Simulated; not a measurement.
# CHO$_{2}$S (charge +1): what the fields show

The calculation's input:

```
crystal:
  periodic: [false, false, false]
  atoms:
    - {symbol: C, position_ang: [0.273275, 1.682201, -0.044919]}
    - {symbol: O, position_ang: [0.329106, 0.484349, 0.056694]}
    - {symbol: O, position_ang: [0.291564, 2.811015, -0.157336]}
    - {symbol: S, position_ang: [-1.004630, -0.758070, 0.342933]}
    - {symbol: H, position_ang: [-0.052157, -1.628108, 0.776409]}
basis:
  gaussian: {orbitals: def2-TZVPD}
total_charge: 1
hamiltonian: {xc: pbe0}
output: {forces: true, orbitals: {seedname: orbitals}}
```

Command:

```sh
dft run input.yaml --threads 1 --pin off --max-ram 2610MiB --events-out events.jsonl --progress --plain --runs-dir runs
```

Geometry: B3LYP-D3(BJ)/def2-SVP.

Computed with isolated molecule in a Gaussian basis; Kohn-Sham density functional theory, functional PBE0.

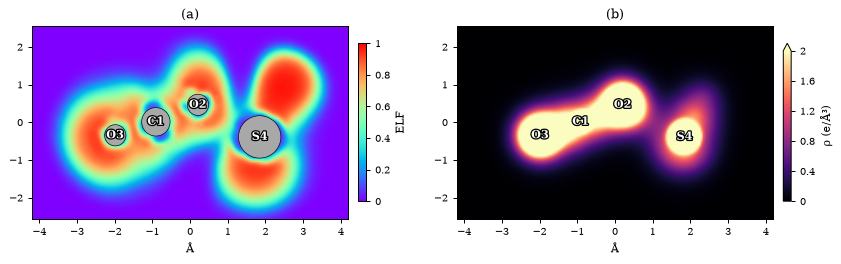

Figure 1. (a) ELF; (b) total electron density on the plane of atoms C1, O2 and S4. Grey discs cover the atomic cores in the ELF map.

Question: Describe what can be read from this map.

Answer: Atoms in the plane: C, O and S. C–O (1.13 Å): ρ at the midpoint is about 4 e/Å³; the ELF peaks at about 0.85 between the atoms (a short, multiple covalent bond). S–O (1.85 Å): the density is about 0.84 e/Å³ at the midpoint; the ELF peaks at about 0.85 between the atoms, as expected for a shared but strongly polarised pair. C–O (1.20 Å): the density is about 3.3 e/Å³ at the midpoint; the ELF peaks at about 0.85 between the atoms (a short, multiple covalent bond). The ELF also peaks beside S4, O3 and O2, away from the bonds: lone-pair regions.

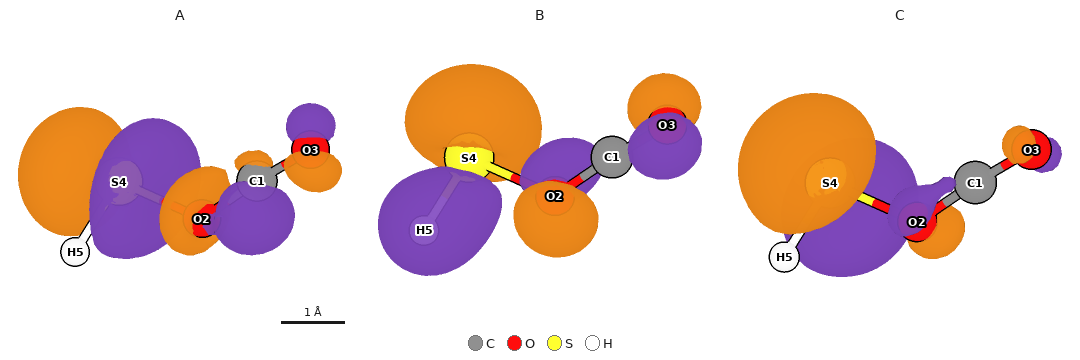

Figure 2. Three frontier orbitals at ±0.15 Å⁻³ᐟ² (orange and purple are the two phases), in no order.

Question: Order the three orbitals by energy and name them.

Answer: B is the HOMO−1 (−17.50 eV). It lies mainly on S4 (about 55 %), O2 (about 20 %), H5 (about 15 %) and O3 (about 10 %). C is the HOMO (−14.36 eV). It lies mainly on S4 (about 85 %); largely a lone pair of S4. A is the LUMO (−10.14 eV). Its weight (Hirshfeld) is mainly on S4 (about 65 %), O2 (about 15 %) and C1 (about 10 %).

Question: What is the HOMO–LUMO gap?

Answer: 4.22 eV between the orbital energies.

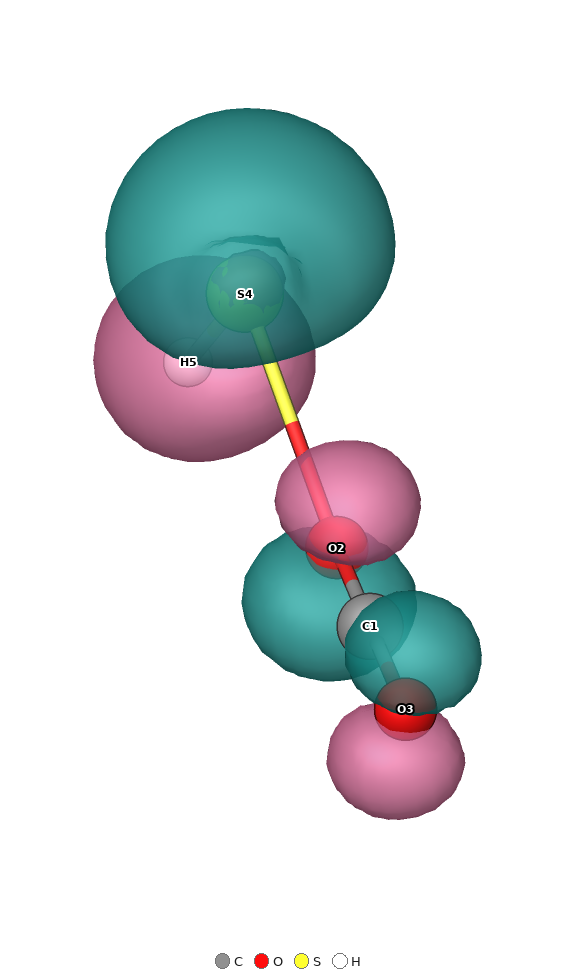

Figure 3. The HOMO−1 at ±0.2 Å⁻³ᐟ² (teal and pink are the two phases), seen at an oblique angle.

Question: What is the character of this orbital?

Answer: By Hirshfeld shares it lies mainly on S4 (about 55 %), O2 (about 20 %), H5 (about 15 %) and O3 (about 10 %). Its energy is −17.50 eV.

The run behind this (5 atoms in its input) took 11 s on one thread of Intel Xeon at 2.5 GHz (Skylake/Cascade Lake). The host was shared with other jobs. The program was a development build.
